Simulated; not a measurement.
Single-point calculation of PbS (charge +6)

PbS (F-43m, 2 atoms in the cell, total charge +6), computed with DFT, r2SCAN, plane waves, PAW, no spin polarisation.

The structure was built on a prototype by a generator; it need not be a known phase. Some settings of this run were made unusual or wrong on purpose. Figures and captions count atoms from 1; the log counts them from 0 in places.

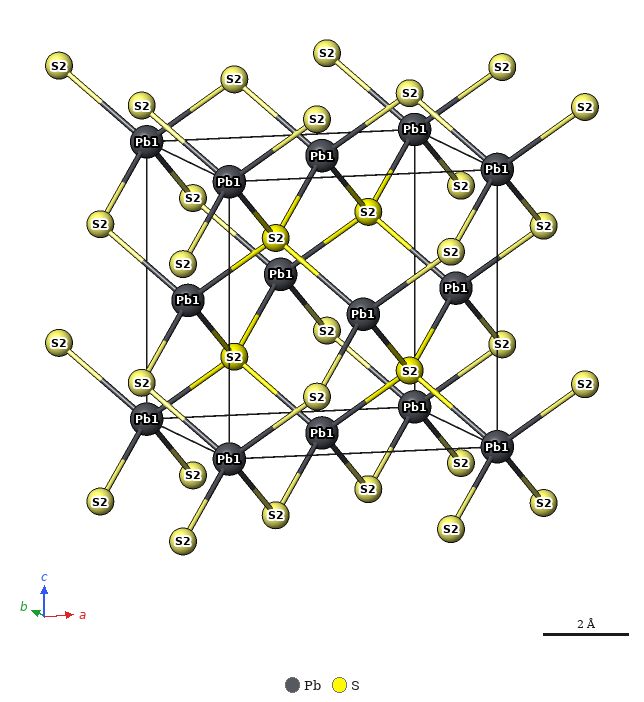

The input geometry (ball-and-stick view of the cell 4 times as large as that of the calculation, set on its symmetry axes, seen slightly off an axis; neighbours outside the cell are drawn fainter; atoms are numbered from 1 in the order of the input). Near neighbours in the crystal (not all of them lie inside the picture): Pb has 4 S at 2.86 Å; S has 4 Pb at 2.86 Å.

## Input file
```yaml
crystal:
  lattice:
    - [0.0, 3.3008065408, 3.3008065408]
    - [3.3008065408, 0.0, 3.3008065408]
    - [3.3008065408, 3.3008065408, 0.0]
  atoms:
    - { symbol: Pb, position: [0.0, 0.0, 0.0] }
    - { symbol: S, position: [0.25, 0.25, 0.25] }
basis:
  ecutwfc: 500
  ecutrho_ratio: 4
kpoints:
  mp_grid: { grid: [6, 6, 6] }
hamiltonian:
  xc: r2scan
scf:
  occupations: { method: gaussian, width: 0.05 }
  max_iter: 100
output:
  forces: true
  stress: true
total_charge: 6
```

Run on 2 threads of Arm Neoverse V1, 24 GiB of memory available, shared host.

Run as:
```bash
dft run input.yaml --threads 2 --pin off --max-ram 2662MiB --backend cpu --events-out ev --progress --plain --runs-dir out
```

## Output
```
Engine: dft, aarch64-unknown-linux-gnu
Pseudopotentials: kind: paw
Pseudopotential: Pb, paw, valence charge 14, recommended cutoff 500 eV (meta_gga), Pb.paw
Pseudopotential: S, paw, valence charge 6, recommended cutoff 500 eV (meta_gga), S.paw
Functional definition: r2SCAN
  parameter k0 = 0.174
  parameter k1 = 0.065
  parameter a1 = 4.9479
  exchange = r2scan_x(k0 = k0, k1 = k1, a1 = a1)
  correlation = r2scan_c
Crystal: 2 atoms, lattice volume = 71.927 Å³
Basis set: ecut = 500 eV, 1837 PW (Γ), exchange–correlation on 144×144×144 points (64 copies of the dense FFT grid, shifted against one another)
Bands: 11, of which v1, the nominal top of the filled ones, is band 7 counted from 1 (6 counted from 0)
Symmetry: 24 space group operations
Space group: F-43m (ITA 216), of the structure as read, at distance tolerance 4.2e-5 Å
k-points: 16 of 216 (time reversal used)
Non-local potential: Pb, projectors of the file, l = 0: 2, l = 1: 2, l = 2: 2, l = 3: 2
Non-local potential: S, projectors of the file, l = 0: 2, l = 1: 2, l = 2: 2
PAW form: soft (Blöchl's): semilocal exchange-correlation on the pseudo side does not see the compensation charge
PAW frozen core: Pb, regenerated for the run's functional (the file was generated under x = pbe(κ = 0.804, μ = 0.2195149727645171), c = pbe(β = 0.06672455060314922))
PAW frozen core: S, regenerated for the run's functional (the file was generated under x = pbe(κ = 0.804, μ = 0.2195149727645171), c = pbe(β = 0.06672455060314922))
PAW one-centre angular grid: Pb, 590 points (default); XC on 160 Gauss nodes
PAW one-centre angular grid: S, 302 points (default); XC on 160 Gauss nodes
Initial density: superposition of atomic densities (neutral atoms scaled as one to the charged cell's electrons: chi_scale 0, normalization atom), corrected by the library's trained network
Initial wavefunctions: pseudopotential atomic-orbital guess
Functional: x = r2scan, c = r2scan; τ floored in thin density (d = 2e-4 eV/Å³)
SCF iter   1: F=—  HF=-12898.767497 eV  |F-HF|=—  |Δ(HF+E_count)|=         —  Δρ=3.51e-1  dr2=1.22e2  dr2_τ=1.12e0  ethr=1.77e-3  ⟨swp⟩=7.2  Hψ=1648  notcnv=0
preconditioner: auto → none  [insulator: Δε(μ)=4.448 eV  Ē_g=8.827 eV  σ=0.050 eV  W_gap=1.00  n_scr=14 (ndim 8)  ℏωp=8.8 eV  f_vac=0.122  D(μ)=0.00/eV (n_scr^D=0)  ε∞_Penn≈2.0]
SCF iter   2: F=—  HF=-12833.091424 eV  |F-HF|=—  |Δ(HF+E_count)|=    6.57e1  Δρ=8.63e-2  dr2=5.02e0  dr2_τ=4.80e-1  ethr=1.77e-3  ⟨swp⟩=6.4  Hψ=760  notcnv=0
SCF iter   3: F=—  HF=-12829.842958 eV  |F-HF|=—  |Δ(HF+E_count)|=    3.25e0  Δρ=1.36e-2  dr2=2.01e-1  dr2_τ=1.72e-2  ethr=1.77e-3  ⟨swp⟩=5.6  Hψ=576  notcnv=0  defer=2
SCF iter   4: F=—  HF=-12829.644948 eV  |F-HF|=—  |Δ(HF+E_count)|=   1.98e-1  Δρ=6.27e-3  dr2=2.00e-2  dr2_τ=5.61e-4  ethr=1.43e-3  ⟨swp⟩=3.7  Hψ=495  notcnv=0  defer=2
SCF iter   5: F=—  HF=-12829.657623 eV  |F-HF|=—  |Δ(HF+E_count)|=   1.27e-2  Δρ=9.12e-4  dr2=5.10e-4  dr2_τ=1.61e-5  ethr=1.43e-4  ⟨swp⟩=4.3  Hψ=434  notcnv=0  defer=5
SCF iter   6: F=—  HF=-12829.657706 eV  |F-HF|=—  |Δ(HF+E_count)|=   8.26e-5  Δρ=2.57e-4  dr2=1.09e-4  dr2_τ=3.63e-6  ethr=3.64e-6  ⟨swp⟩=2.2  Hψ=297  notcnv=0  defer=1
SCF iter   7: F=—  HF=-12829.657682 eV  |F-HF|=—  |Δ(HF+E_count)|=   2.36e-5  Δρ=1.33e-4  dr2=2.82e-5  dr2_τ=1.48e-6  ethr=7.78e-7  ⟨swp⟩=2.9  Hψ=297  notcnv=0  defer=1
SCF iter   8: F=—  HF=-12829.657678 eV  |F-HF|=—  |Δ(HF+E_count)|=   4.67e-6  Δρ=6.60e-5  dr2=7.16e-6  dr2_τ=3.40e-8  ethr=2.01e-7  ⟨swp⟩=1.1  Hψ=176  notcnv=0  defer=1
SCF iter   9: F=—  HF=-12829.657676 eV  |F-HF|=—  |Δ(HF+E_count)|=   1.99e-6  Δρ=1.52e-5  dr2=3.72e-7  dr2_τ=1.60e-9  ethr=5.12e-8  ⟨swp⟩=1.1  Hψ=177  notcnv=0  defer=1
SCF iter  10: F=-12829.657676 eV  HF=-12829.657676 eV  |F-HF|=3.83e-9  |Δ(HF+E_count)|=   1.03e-7  Δρ=1.71e-6  dr2=4.51e-9  dr2_τ=4.05e-11  ethr=7.14e-10  ⟨swp⟩=4.8  Hψ=589  notcnv=0
SCF 1 converged in 10 iterations: F = -12829.657676 eV  dr2 = 4.51e-9
  greatest PAW one-centre occupation: 0.981 electrons in one spin orbital (limit 2), on the Pb atom at site 0 (counted from 0), in its partial waves of l = 2
```

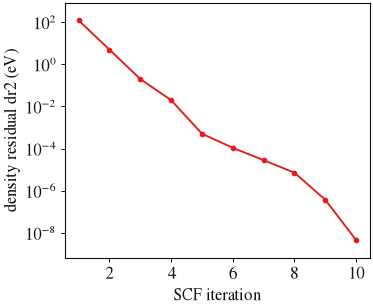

Convergence of the self-consistent field: density residual dr2 against the SCF iteration. The residual falls at every step.

```
SCF converged after 10 iterations
Free energy (F): -12829.657676 eV
Harris-Foulkes:  -12829.657676 eV  (|F-HF|=3.83e-9)
Internal energy: -12829.656892 eV  (E = F + TS)
E sigma→0 (E₀):  -12829.657284 eV
Entropy (-TS):   -0.000784 eV (-0.392 meV/atom)
Fermi energy:    -3.886018 eV
--- Per-component energies (eV) ---
  E_band       = -185.807760
  E_kinetic    = 308.911446
  E_local      = -1479.359064  (includes V_loc(G=0)·N_el)
  E_nonlocal   = 375.696688
  E_hartree    = 555.215445
  E_xc         = -227.590680
  E_vxc        = -139.200821  (∫ρ·V_xc dr)
  E_paw        = -11056.378208  (= ΣΔE_a)
  E_vpaw       = -372.326842  (= ΣTr[D̂ρ^β])
  E_aug_tail   = 0.000021  (compensation charges beyond the density's cutoff)
  E_vtau       = 10.040954  (kinetic-family band-sum trace: ∫τ·v_τ [+ j·A + Jᵃ·Aᵃ] dr)
  E_ewald      = -1307.008275
  E_core_change = 0.855736  (= ΣΔE_core)
  E_smearing   = -0.000784  (= −TS)
  E_closure    = 0.000000  (closes the sum)
  E_deformation_potential = 59.974753  (in the stress; not in F)
  Σ components = -12829.657676   (vs F -12829.657676, Δ=0.00e0)
--- Forces (eV/Å), atoms counted from 1 ---
  atom   1  Pb     0.00000000    -0.00000000     0.00000000
  atom   2  S     -0.00000000     0.00000000     0.00000000
  max |Σ_I F_I| component: 1.67e-16 eV/Å
--- Stress (GPa, compression-positive) ---
       -7.740396       0.000000       0.000000
       -0.000000      -7.740396      -0.000000
        0.000000      -0.000000      -7.740396
  P = ⅓ Tr σ = -7.7404 GPa (-77.404 kbar)
```

## What the run reported

- outcome: converged
- space group (tolerance 0.01 Å): F-43m (216)
- electrons treated: 14
- free energy: −12829.6577 eV
- Fermi energy: −3.886 eV
- pressure: −7.74 GPa
- largest force (length of the vector): under 0.001 eV/Å
- wall time: 3.5 s (CPU time 6.6 s)
- peak memory: 0.51 GiB

A setting was made wrong on purpose: a charge that the system can't hold (`total_charge`). The cell cannot bind or give up so many electrons; the background charge dominates. The run converged all the same; its numbers are those of the faulty input and shouldn't be used.
